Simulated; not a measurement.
**Hg2O: structure types compared**

Aim: relax 2 candidate structures of Hg2O by the same steps and rank them by energy.

Computed with an electronic-structure code (DFT PBE, scalar-relativistic, plane waves, PAW, unless a step's input says otherwise).

1 further run of the same task is left out (it didn't finish).

## (1) The structure to begin with

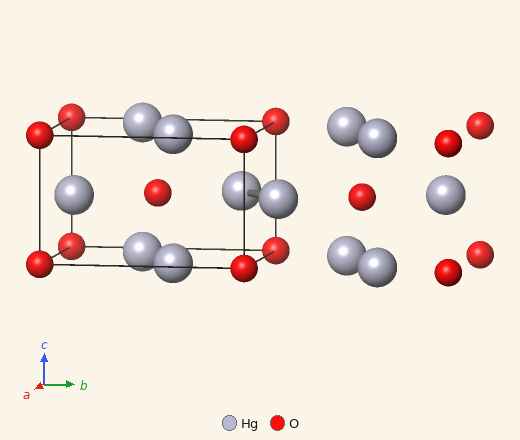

The starting structure, seen slightly off an axis (mercury light grey, oxygen red). 1×2×1 cells are drawn. Atoms on the faces are drawn again on the opposite ones.

Structure file:

```cif
data_structure
_symmetry_space_group_name_H-M 'Pnnm'
_symmetry_Int_Tables_number 58
_cell_length_a 4.8385
_cell_length_b 5.9053
_cell_length_c 3.6865
_cell_angle_alpha 90.000
_cell_angle_beta 90.000
_cell_angle_gamma 90.000
_cell_volume 105.33
loop_
_atom_site_label
_atom_site_type_symbol
_atom_site_symmetry_multiplicity
_atom_site_Wyckoff_symbol
_atom_site_fract_x
_atom_site_fract_y
_atom_site_fract_z
_atom_site_occupancy
Hg1 Hg 4 g 0.20040 0.37870 0.00000 1
O1 O 2 a 0.00000 0.00000 0.00000 1
```

This is candidate A: marcasite type (Pnnm, No. 58).

## (2) A first look at the start (candidate A)

File input.yaml:

```yaml
crystal:
  lattice:
    - [4.8384685637, 0.0, 0.0]
    - [0.0, 5.9053135424, 0.0]
    - [0.0, 0.0, 3.6864937101]
  atoms:
    - { symbol: Hg, position: [0.2004, 0.3787, 0.0] }
    - { symbol: Hg, position: [0.7996, 0.6213, 0.0] }
    - { symbol: Hg, position: [0.7004, 0.1213, 0.5] }
    - { symbol: Hg, position: [0.2996, 0.8787, 0.5] }
    - { symbol: O, position: [0.0, 0.0, 0.0] }
    - { symbol: O, position: [0.5, 0.5, 0.5] }
basis:
  ecutwfc: 420
kpoints:
  mp_grid: { grid: [4, 4, 6] }
hamiltonian:
  xc: pbe
scf:
  occupations: { method: gaussian, width: 0.1 }
  lower_state_search: "off"
output:
  forces: true
  stress: true
  eigenvalues: true
```

On the command line:

```sh
dft run input.yaml --threads 1 --pin off --max-ram 2560MiB --backend cpu --events-out ev --progress --plain --runs-dir out
```

The log of the run (excerpt; [...] marks lines left out):

```text
[...]
SCF converged after 7 iterations
Free energy (F): -56382.476240 eV
[...]
E sigma→0 (E₀):  -56382.475831 eV
Entropy (-TS):   -0.000818 eV (-0.136 meV/atom)
Fermi energy:    13.984180 eV
[...]
--- Forces (eV/Å), atoms counted from 1 ---
  atom   1  Hg     2.53787887    -1.96915286     0.00000000
  atom   2  Hg    -2.53787887     1.96915286     0.00000000
  atom   3  Hg     2.53787887     1.96915286     0.00000000
  atom   4  Hg    -2.53787887    -1.96915286     0.00000000
  atom   5  O      0.00000000     0.00000000     0.00000000
  atom   6  O      0.00000000     0.00000000     0.00000000
[...]
--- Stress (GPa, compression-positive) ---
       23.452714       0.000000       0.000000
        0.000000      14.457354       0.000000
        0.000000       0.000000       3.888260
  P = ⅓ Tr σ = 13.9328 GPa (139.328 kbar)
--- Band table (eV; the first three rows and the last of 36) ---
[...]
```

Wall time 8.5 s (1 thread of Intel Xeon Platinum 8488C (Sapphire Rapids), shared host); peak memory 0.47 GiB.

From the probe: pressure 13.9 GPa, largest force 3.21 eV/Å, gap on this mesh 0.30 eV. With stress or forces this large, a rough relaxation on a coarse mesh goes ahead of the careful one.

## (3) A loose first relaxation (candidate A)

Edit input.yaml of step 2 so:

```diff
@@ -25 +25,6 @@
   eigenvalues: true
+relax:
+  adjacent_minimum: "off"
+  f_tol: 0.04
+  max_steps: 70
+  cell: { stress_tol: 0.4 }
```

On the command line:

```sh
dft run input.yaml --threads 1 --pin off --max-ram 2560MiB --backend cpu --events-out ev --progress --plain --runs-dir out
```

The log of the run:

```text
Warning: RAYON_NUM_THREADS=1 ignored (pool sized by the plan → 1); use --threads N
Engine: dft, x86_64-unknown-linux-gnu
Pseudopotentials: kind: paw
Pseudopotential: Hg, paw, valence charge 20, recommended cutoff 420 eV (normal), Hg.paw
Pseudopotential: O, paw, valence charge 6, recommended cutoff 420 eV (normal), O.paw
Functional definition: PBE
  parameter kappa = 0.804
  parameter beta = 0.06672455060314922
  exchange = pbe_x(kappa = kappa, mu = beta*pi^2/3)
  correlation = pbe_c(beta = beta)
Crystal: 6 atoms, lattice volume = 105.333 Å³
Basis set: ecut = 420 eV, 2059 PW (Γ), exchange–correlation on 72×80×50 points (8 copies of the dense FFT grid, shifted against one another)
Bands: 56, of which v1, the nominal top of the filled ones, is band 46 counted from 1 (45 counted from 0)
Symmetry: 8 space group operations
Space group: Pnnm (ITA 58), of the structure as read, at distance tolerance 4.7e-5 Å
k-points: 36 of 96
Non-local potential: Hg, projectors of the file, l = 0: 3, l = 1: 2, l = 2: 2, l = 3: 1
Non-local potential: O, projectors of the file, l = 0: 2, l = 1: 2, l = 2: 1
PAW form: soft (Blöchl's): semilocal exchange-correlation on the pseudo side does not see the compensation charge
PAW one-centre angular grid: Hg, 590 points (default); XC on 64 Gauss nodes
PAW one-centre angular grid: O, 110 points (default); XC on 64 Gauss nodes
Initial density: superposition of atomic densities (neutral atoms: chi_scale 0, normalization atom), corrected by the library's trained network
Initial wavefunctions: pseudopotential atomic-orbital guess
Functional: x = pbe(κ = 0.804, μ = 0.2195149727645171), c = pbe(β = 0.06672455060314922)
SCF iter   1: F=—  HF=-56382.479979 eV  |F-HF|=—  |Δ(HF+E_count)|=         —  Δρ=5.35e-3  dr2=2.94e-2  ethr=1.77e-3  ⟨swp⟩=6.0  Hψ=7384  notcnv=0  defer=40
preconditioner: auto → Resta (q_TF=auto, 2.667 Å⁻¹)  ε∞=6.4  [insulator: Δε(μ)=0.286 eV  Ē_g=12.009 eV  σ=0.100 eV  W_gap=0.96  n_scr=34 (ndim 8)  ℏωp=28.0 eV  f_vac=0.004  D(μ)=0.17/eV (n_scr^D=0)  ε∞_Penn≈6.4]
SCF iter   2: F=—  HF=-56382.477942 eV  |F-HF|=—  |Δ(HF+E_count)|=   2.04e-3  Δρ=2.64e-3  dr2=7.82e-3  ethr=3.19e-5  ⟨swp⟩=1.8  Hψ=2658  notcnv=0  defer=54
SCF iter   3: F=—  HF=-56382.476321 eV  |F-HF|=—  |Δ(HF+E_count)|=   1.62e-3  Δρ=3.61e-4  dr2=2.06e-4  ethr=8.49e-6  ⟨swp⟩=2.0  Hψ=2056  notcnv=0  defer=54
SCF iter   4: F=—  HF=-56382.476290 eV  |F-HF|=—  |Δ(HF+E_count)|=   3.08e-5  Δρ=9.50e-5  dr2=9.88e-6  ethr=2.24e-7  ⟨swp⟩=2.0  Hψ=2873  notcnv=0  defer=54
SCF iter   5: F=—  HF=-56382.476240 eV  |F-HF|=—  |Δ(HF+E_count)|=   5.01e-5  Δρ=3.06e-5  dr2=1.16e-6  ethr=1.07e-8  ⟨swp⟩=2.4  Hψ=3341  notcnv=0  defer=54
SCF iter   6: F=—  HF=-56382.476240 eV  |F-HF|=—  |Δ(HF+E_count)|=   3.06e-7  Δρ=1.12e-5  dr2=1.30e-7  ethr=1.27e-9  ⟨swp⟩=2.0  Hψ=2849  notcnv=0  defer=54
SCF iter   7: F=-56382.476240 eV  HF=-56382.476240 eV  |F-HF|=5.68e-10  |Δ(HF+E_count)|=   4.04e-8  Δρ=2.99e-6  dr2=1.04e-8  ethr=1.09e-10  ⟨swp⟩=8.9  Hψ=8360  notcnv=0
SCF 1 converged in 7 iterations: F = -56382.476240 eV  dr2 = 1.04e-8
relax step   1: F+E_penalty+E_count = -56382.47624011 eV  Δ(F+E_penalty+E_count) = +0.000e0 eV  max|allowed force component| = 2.538e0 eV/Å  Δτ_max = 0.0000 Å  P = +13.933 GPa  Ω = 105.333 Å³  (7 SCF iters, dr2 threshold 1.00e-7 eV, accepted)
Crystal: 6 atoms, lattice volume = 115.073 Å³
Basis set: ecut = 420 eV, 2229 PW (Γ), exchange–correlation on 72×80×50 points (8 copies of the dense FFT grid, shifted against one another)
Initial density: handed on by an earlier stage of this run
Initial wavefunctions: those handed on with the density
iter 1 solved again at ethr=1.87e-4 eV; its pass at ethr=3.10e-3 eV (dr2=1.72e-1 eV) is discarded
SCF iter   1: F=—  HF=-56383.564758 eV  |F-HF|=—  |Δ(HF+E_count)|=         —  Δρ=1.31e-2  dr2=1.73e-1  ethr=1.87e-4  ⟨swp⟩=1.9  Hψ=9091  notcnv=0
preconditioner: auto → Resta (q_TF=auto, 2.628 Å⁻¹)  ε∞=6.5  [insulator: Δε(μ)=0.238 eV  Ē_g=11.418 eV  σ=0.100 eV  W_gap=0.90  n_scr=34 (ndim 8)  ℏωp=26.8 eV  f_vac=0.011  D(μ)=0.36/eV (n_scr^D=0)  ε∞_Penn≈6.5]
SCF iter   2: F=—  HF=-56383.523957 eV  |F-HF|=—  |Δ(HF+E_count)|=   4.08e-2  Δρ=6.84e-3  dr2=4.24e-2  ethr=1.87e-4  ⟨swp⟩=2.7  Hψ=3349  notcnv=0
SCF iter   3: F=—  HF=-56383.515240 eV  |F-HF|=—  |Δ(HF+E_count)|=   8.72e-3  Δρ=3.42e-3  dr2=9.95e-3  ethr=4.61e-5  ⟨swp⟩=2.3  Hψ=2955  notcnv=0
SCF iter   4: F=—  HF=-56383.513029 eV  |F-HF|=—  |Δ(HF+E_count)|=   2.21e-3  Δρ=6.35e-4  dr2=2.66e-4  ethr=1.08e-5  ⟨swp⟩=2.1  Hψ=3012  notcnv=0
SCF iter   5: F=—  HF=-56383.513110 eV  |F-HF|=—  |Δ(HF+E_count)|=   8.06e-5  Δρ=1.25e-4  dr2=2.08e-5  ethr=2.89e-7  ⟨swp⟩=2.4  Hψ=3381  notcnv=0
SCF iter   6: F=—  HF=-56383.513114 eV  |F-HF|=—  |Δ(HF+E_count)|=   4.46e-6  Δρ=3.59e-5  dr2=1.61e-6  ethr=2.26e-8  ⟨swp⟩=2.1  Hψ=2839  notcnv=0
SCF iter   7: F=-56383.513115 eV  HF=-56383.513115 eV  |F-HF|=2.35e-8  |Δ(HF+E_count)|=   5.08e-7  Δρ=7.01e-6  dr2=6.21e-8  ethr=6.52e-10  ⟨swp⟩=7.9  Hψ=8569  notcnv=0
SCF 2 converged in 7 iterations: F = -56383.513115 eV  dr2 = 6.21e-8
relax step   2: F+E_penalty+E_count = -56383.51311499 eV  Δ(F+E_penalty+E_count) = -1.037e0 eV  max|allowed force component| = 1.077e-1 eV/Å  Δτ_max = 0.1081 Å  P = +0.886 GPa  Ω = 115.073 Å³  energy of the carried Pulay correction = -1.625e-2 eV  (7 SCF iters, dr2 threshold 6.00e-7 eV, accepted)
Crystal: 6 atoms, lattice volume = 115.764 Å³
Basis set: ecut = 420 eV, 2261 PW (Γ), exchange–correlation on 72×80×50 points (8 copies of the dense FFT grid, shifted against one another)
iter 1 solved again at ethr=2.63e-6 eV; its pass at ethr=3.10e-3 eV (dr2=2.42e-3 eV) is discarded
SCF iter   1: F=—  HF=-56383.542184 eV  |F-HF|=—  |Δ(HF+E_count)|=         —  Δρ=2.69e-3  dr2=2.47e-3  ethr=2.63e-6  ⟨swp⟩=3.0  Hψ=9906  notcnv=0
preconditioner: auto → Resta (q_TF=auto, 2.626 Å⁻¹)  ε∞=6.6  [insulator: Δε(μ)=0.234 eV  Ē_g=11.337 eV  σ=0.100 eV  W_gap=0.90  n_scr=34 (ndim 8)  ℏωp=26.7 eV  f_vac=0.008  D(μ)=0.44/eV (n_scr^D=0)  ε∞_Penn≈6.6]
SCF iter   2: F=—  HF=-56383.541990 eV  |F-HF|=—  |Δ(HF+E_count)|=   1.94e-4  Δρ=1.41e-3  dr2=6.98e-4  ethr=2.63e-6  ⟨swp⟩=1.0  Hψ=2016  notcnv=0
SCF iter   3: F=—  HF=-56383.542000 eV  |F-HF|=—  |Δ(HF+E_count)|=   9.62e-6  Δρ=1.47e-4  dr2=2.53e-5  ethr=7.58e-7  ⟨swp⟩=2.4  Hψ=3069  notcnv=0
SCF iter   4: F=—  HF=-56383.542040 eV  |F-HF|=—  |Δ(HF+E_count)|=   3.99e-5  Δρ=4.64e-5  dr2=2.38e-6  ethr=2.75e-8  ⟨swp⟩=2.4  Hψ=3022  notcnv=0
iter 5 did not close the SCF: its close was put off for the readings that it lacked (scf_convergence_deferred on its scf_iter line)
SCF iter   5: F=-56383.542040 eV  HF=-56383.542040 eV  |F-HF|=3.30e-8  |Δ(HF+E_count)|=   6.90e-7  Δρ=1.19e-5  dr2=1.31e-7  ethr=2.59e-9  ⟨swp⟩=2.1  Hψ=3118  notcnv=0
SCF iter   6: F=-56383.542040 eV  HF=-56383.542040 eV  |F-HF|=4.54e-9  |Δ(HF+E_count)|=   5.61e-8  Δρ=2.97e-6  dr2=1.24e-8  ethr=1.43e-10  ⟨swp⟩=2.1  Hψ=5859  notcnv=0
SCF 3 converged in 6 iterations: F = -56383.542040 eV  dr2 = 1.24e-8
relax step   3: F+E_penalty+E_count = -56383.54204025 eV  Δ(F+E_penalty+E_count) = -2.893e-2 eV  max|allowed force component| = 4.654e-2 eV/Å  Δτ_max = 0.0188 Å  P = +0.110 GPa  Ω = 115.764 Å³  energy of the carried Pulay correction = -1.735e-2 eV  (6 SCF iters, dr2 threshold 6.00e-7 eV, accepted)
[... 12 lines left out ...]
relax step   4: F+E_penalty+E_count = -56383.55067877 eV  Δ(F+E_penalty+E_count) = -8.639e-3 eV  max|allowed force component| = 2.576e-2 eV/Å  Δτ_max = 0.0108 Å  P = -0.144 GPa  Ω = 115.569 Å³  energy of the carried Pulay correction = -1.704e-2 eV  (6 SCF iters, dr2 threshold 6.00e-7 eV, accepted)
[... 12 lines left out ...]
relax step   5: F+E_penalty+E_count = -56383.59192422 eV  Δ(F+E_penalty+E_count) = -4.125e-2 eV  max|allowed force component| = 2.512e-2 eV/Å  Δτ_max = 0.0000 Å  P = +0.324 GPa  Ω = 115.569 Å³  stress off target by 8.06e-1 GPa  SCF on the basis re-selected at this cell (its energy is not comparable with the rows above)  (6 SCF iters)
[... 13 lines left out ...]
relax step   6: F+E_penalty+E_count = -56383.59727801 eV  Δ(F+E_penalty+E_count) = -5.354e-3 eV  max|allowed force component| = 2.049e-2 eV/Å  Δτ_max = 0.0165 Å  P = -0.026 GPa  Ω = 116.018 Å³  energy of the carried Pulay correction = -7.490e-4 eV  (6 SCF iters, dr2 threshold 6.00e-7 eV, accepted)
Basis set: ecut = 420 eV, 2245 PW (Γ), exchange–correlation on 80×90×48 points (8 copies of the dense FFT grid, shifted against one another)
iter 1 solved again at ethr=1.22e-7 eV; its pass at ethr=3.10e-3 eV (dr2=1.12e-4 eV) is discarded
SCF iter   1: F=—  HF=-56383.597928 eV  |F-HF|=—  |Δ(HF+E_count)|=         —  Δρ=1.87e-4  dr2=1.65e-6  ethr=1.22e-7  ⟨swp⟩=3.0  Hψ=12091  notcnv=0
preconditioner: auto → Resta (q_TF=auto, 2.625 Å⁻¹)  ε∞=6.6  [insulator: Δε(μ)=0.136 eV  Ē_g=11.312 eV  σ=0.100 eV  W_gap=0.66  n_scr=38 (ndim 8)  ℏωp=26.7 eV  f_vac=0.004  D(μ)=1.11/eV (n_scr^D=4)  ε∞_Penn≈6.6]
SCF iter   2: F=—  HF=-56383.598157 eV  |F-HF|=—  |Δ(HF+E_count)|=   2.29e-4  Δρ=9.49e-5  dr2=3.99e-7  ethr=1.80e-9  ⟨swp⟩=2.0  Hψ=3086  notcnv=0
iter 3 did not close the SCF: its close was put off for the readings that it lacked (scf_convergence_deferred on its scf_iter line)
SCF iter   3: F=-56383.598244 eV  HF=-56383.598244 eV  |F-HF|=4.45e-8  |Δ(HF+E_count)|=   8.73e-5  Δρ=3.10e-6  dr2=1.83e-9  ethr=4.33e-10  ⟨swp⟩=2.0  Hψ=3099  notcnv=0
iter 4 did not close the SCF: its close was put off for the readings that it lacked (scf_convergence_deferred on its scf_iter line)
SCF iter   4: F=-56383.598244 eV  HF=-56383.598244 eV  |F-HF|=2.98e-10  |Δ(HF+E_count)|=   4.45e-8  Δρ=4.86e-7  dr2=1.79e-10  ethr=1.99e-12  ⟨swp⟩=2.0  Hψ=3657  notcnv=0
iter 5 did not close the SCF: its close was put off for the readings that it lacked (scf_convergence_deferred on its scf_iter line)
SCF iter   5: F=-56383.598244 eV  HF=-56383.598244 eV  |F-HF|=7.28e-12  |Δ(HF+E_count)|=  3.20e-10  Δρ=1.25e-7  dr2=2.01e-11  ethr=1.00e-12  ⟨swp⟩=1.0  Hψ=2016  notcnv=0
SCF iter   6: F=-56383.598244 eV  HF=-56383.598244 eV  |F-HF|=2.18e-11  |Δ(HF+E_count)|=  2.18e-11  Δρ=4.02e-8  dr2=2.41e-12  ethr=1.00e-12  ⟨swp⟩=1.0  Hψ=4187  notcnv=0
SCF 7 converged in 6 iterations: F = -56383.598244 eV  dr2 = 2.41e-12
relax step   7: F+E_penalty+E_count = -56383.59824427 eV  Δ(F+E_penalty+E_count) = -9.663e-4 eV  max|allowed force component| = 2.041e-2 eV/Å  Δτ_max = 0.0000 Å  P = -0.023 GPa  Ω = 116.018 Å³  stress off target by 2.02e-1 GPa  SCF on the basis re-selected at this cell (its energy is not comparable with the rows above)  (6 SCF iters)
basis re-selected at this cell: Δ(F+E_penalty+E_count) = -9.663e-4 eV, ΔP = +0.003 GPa vs the last step (what re-selecting the basis moved, of the pressure what is left beyond the Pulay correction that the steps carried, after the strain that the cell walked since its last selection, with what the two solves' SCF thresholds leave and, on support functions, any second-order correction that the steps lacked; it is no measure of the basis error at this ecutwfc). The dense FFT grid was sized anew with the basis: this SCF ran on 40×45×24 points, the steps before it on 36×45×25, so part of this shift can come from that change (see relax.cell in the input reference). This SCF's stress stands 2.02e-1 GPa from its target on what of the cell is left free (relax.cell.stress_tol is 4.00e-1 GPa) and its largest allowed force component is 2.04e-2 eV/Å (relax.f_tol is 4.00e-2 eV/Å): within both
SCF converged after 6 iterations
Free energy (F): -56383.598244 eV
Harris-Foulkes:  -56383.598244 eV  (|F-HF|=2.18e-11)
Internal energy: -56383.592680 eV  (E = F + TS)
E sigma→0 (E₀):  -56383.595462 eV
Entropy (-TS):   -0.005564 eV (-0.927 meV/atom)
Fermi energy:    12.173805 eV
--- Per-component energies (eV) ---
  E_band       = -1653.603530
  E_kinetic    = 2755.057654
  E_local      = -11103.559666  (includes V_loc(G=0)·N_el)
  E_nonlocal   = 391.281953
  E_hartree    = 4685.497519
  E_xc         = -1024.864168
  E_vxc        = -1231.539111  (∫ρ·V_xc dr)
  E_paw        = -40093.125723  (= ΣΔE_a)
  E_vpaw       = -1835.847589  (= ΣTr[D̂ρ^β])
  E_aug_tail   = 0.008081  (compensation charges beyond the density's cutoff)
  E_ewald      = -11993.888331
  E_smearing   = -0.005564  (= −TS)
  E_closure    = -0.000000  (closes the sum)
  Σ components = -56383.598244   (vs F -56383.598244, Δ=0.00e0)
--- Forces (eV/Å), atoms counted from 1 ---
  atom   1  Hg     0.01746978     0.02040777    -0.00000000
  atom   2  Hg    -0.01746978    -0.02040777     0.00000000
  atom   3  Hg     0.01746978    -0.02040777    -0.00000000
  atom   4  Hg    -0.01746978     0.02040777     0.00000000
  atom   5  O     -0.00000000     0.00000000     0.00000000
  atom   6  O     -0.00000000     0.00000000    -0.00000000
  max |Σ_I F_I| component: 6.94e-18 eV/Å
--- Stress (GPa, compression-positive) ---
        0.118923       0.000000      -0.000000
        0.000000       0.012932      -0.000000
       -0.000000      -0.000000      -0.202089
  P = ⅓ Tr σ = -0.0234 GPa (-0.234 kbar)
--- Band table (eV; the first three rows and the last of 36) ---
  k-point 0: bands = ["-101.9103", "-101.9101", "-101.9077", "-101.9077", "-50.4810", "-50.4751", "-50.4139", "-50.4121", "-50.3654", "-50.3613", "-50.3578", "-50.3576", "-50.3352", "-50.3346", "-50.3328", "-50.3289", "-5.2572", "-5.0754", "4.8143", "4.9420", "5.1863", "5.2516", "5.3854", "5.5931", "5.7532", "5.8143", "5.9442", "5.9717", "5.9893", "6.0159", "6.0903", "6.3122", "6.3209", "6.5152", "6.6878", "6.7196", "6.7625", "6.7775", "7.2509", "7.7980", "8.6518", "9.6213", "9.7919", "10.0430", "10.4112", "11.0004", "14.0611", "14.3818", "14.4955", "16.5258", "18.2224", "18.9619", "19.4772", "19.7861", "22.1499", "22.5917"]
  k-point 1: bands = ["-101.9103", "-101.9101", "-101.9077", "-101.9077", "-50.4805", "-50.4754", "-50.4137", "-50.4121", "-50.3662", "-50.3626", "-50.3587", "-50.3586", "-50.3347", "-50.3344", "-50.3329", "-50.3293", "-5.2154", "-5.0603", "4.8227", "5.0724", "5.2094", "5.3699", "5.3975", "5.6296", "5.6374", "5.7409", "5.9286", "5.9683", "6.0757", "6.0884", "6.1483", "6.1745", "6.3553", "6.4991", "6.6378", "6.6694", "6.7122", "6.7792", "7.4199", "8.0570", "8.8854", "9.0940", "9.9266", "10.3538", "10.3835", "10.9057", "14.1319", "14.3988", "15.0457", "17.1233", "17.9193", "17.9660", "18.9261", "19.2237", "20.8403", "21.0400"]
  k-point 2: bands = ["-101.9103", "-101.9101", "-101.9077", "-101.9077", "-50.4793", "-50.4764", "-50.4132", "-50.4123", "-50.3674", "-50.3653", "-50.3606", "-50.3605", "-50.3340", "-50.3334", "-50.3331", "-50.3303", "-5.1240", "-5.0373", "4.9225", "5.2147", "5.3333", "5.3830", "5.4749", "5.4776", "5.5480", "5.6461", "5.8006", "5.8417", "6.0366", "6.0914", "6.4404", "6.4511", "6.5059", "6.5074", "6.5803", "6.6009", "6.6562", "6.8724", "7.7075", "8.1977", "8.6412", "9.3746", "10.1219", "10.1900", "11.0109", "11.4016", "14.0095", "14.0966", "14.9271", "16.8871", "17.0190", "17.1083", "18.0751", "18.7124", "19.9709", "20.5620"]
  k-point 35: bands = ["-101.9101", "-101.9101", "-101.9077", "-101.9077", "-50.4776", "-50.4776", "-50.4128", "-50.4128", "-50.3670", "-50.3670", "-50.3621", "-50.3621", "-50.3358", "-50.3358", "-50.3294", "-50.3294", "-5.0491", "-5.0491", "4.9469", "4.9469", "5.2261", "5.2261", "5.3968", "5.3968", "5.7084", "5.7084", "5.7296", "5.7296", "6.4058", "6.4058", "6.4474", "6.4474", "6.6885", "6.6885", "6.7654", "6.7654", "6.8695", "6.8695", "8.4930", "8.4930", "8.7637", "8.7637", "9.2274", "9.2274", "11.8230", "11.8230", "13.9435", "13.9435", "14.6756", "14.6756", "15.7614", "15.7614", "20.7216", "20.7216", "21.0500", "21.0500"]
--- Relaxed structure (5 steps of the walk, 5 accepted, 2 SCFs on fresh bases) ---
  F+E_penalty+E_count = -56383.59824427 eV   max|allowed force component| = 2.041e-2 eV/Å   (the final SCF, on the basis selected at the relaxed cell)
  cell:  # Å, volume = 116.0176 Å³
    - [5.396279809958021, 0.0, 0.0]
    - [0.0, 5.996891019400287, 0.0]
    - [0.0, 0.0, 3.5851159911554955]
  atoms:
    - { symbol: Hg, position: [0.21105187037881867, 0.369016787628336, 0.0] }
    - { symbol: Hg, position: [0.7889481296211815, 0.6309832123716641, 0.0] }
    - { symbol: Hg, position: [0.7110518703788187, 0.13098321237166402, 0.5000000000000001] }
    - { symbol: Hg, position: [0.2889481296211814, 0.8690167876283362, 0.5000000000000001] }
    - { symbol: O, position: [-2.390182558990326e-19, 0.0, 0.0] }
    - { symbol: O, position: [0.5, 0.5, 0.5000000000000001] }
```

Wall time 66 s (1 thread of Intel Xeon Platinum 8488C (Sapphire Rapids), shared host); peak memory 0.52 GiB.

Relaxation path:

```
step  E - E(step 1) (eV/cell)  largest force component (eV/Å)  pressure (GPa)  volume (Å³)
   1                   0.0000                          2.5379           13.93       105.33
   2                  -1.0369                          0.1077            0.89       115.07
   3                  -1.0658                          0.0465            0.11       115.76
   4                  -1.0744                          0.0258           -0.14       115.57
   5                  -1.1157                          0.0251            0.32       115.57
   6                  -1.1210                          0.0205           -0.03       116.02
   7                  -1.1220                          0.0204           -0.02       116.02
```

Step 1 is the start. Steps 5, 7 each repeat the geometry before them on a plane-wave basis chosen anew, so the energy can jump there without any move.

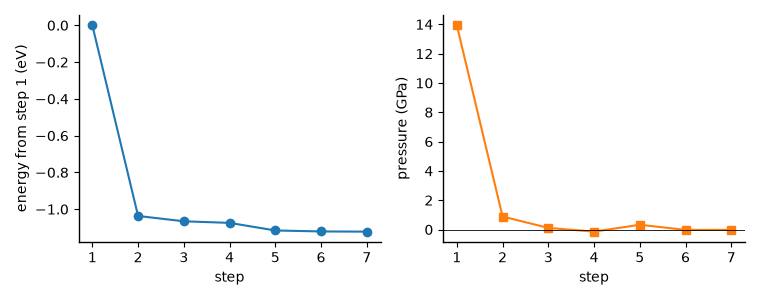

Energy and pressure along the relaxation.

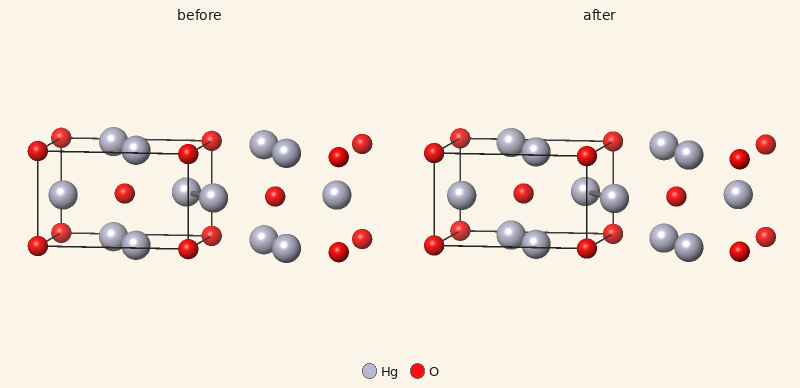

Before and after, at one scale.

|  | before | after | change |
| --- | --- | --- | --- |
| a (Å) | 4.838 | 5.396 | +11.5 % |
| b (Å) | 5.905 | 5.997 | +1.6 % |
| c (Å) | 3.686 | 3.585 | -2.7 % |
| volume (Å³/atom) | 17.56 | 19.34 | +10.1 % |
| shortest distance (Å) | 2.411 | 2.489 | +3.2 % |
| space group (0.01 Å) | Pnnm | Pnnm | same |

The run keeps the 8 symmetry operations of the start, so it could not have lowered the symmetry.

(Part 1 of 3 ends here.)
